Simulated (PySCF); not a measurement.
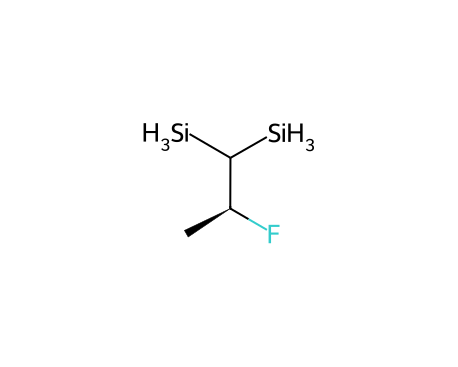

(Drawn from a calculation with PySCF.)

2D structure.

Give its SMILES.

C[C@H](F)C([SiH3])[SiH3]

What is the molecular formula?

C3H11FSi2.

An optimisation with PBE0-D3(BJ)/def2-SVP gave a structure of which point group?

C1.

Run time: the PBE0-D3(BJ)/def2-SVP geometry optimisation behind this (17 atoms in its input) took 1.9 min on one thread (processor not recorded).
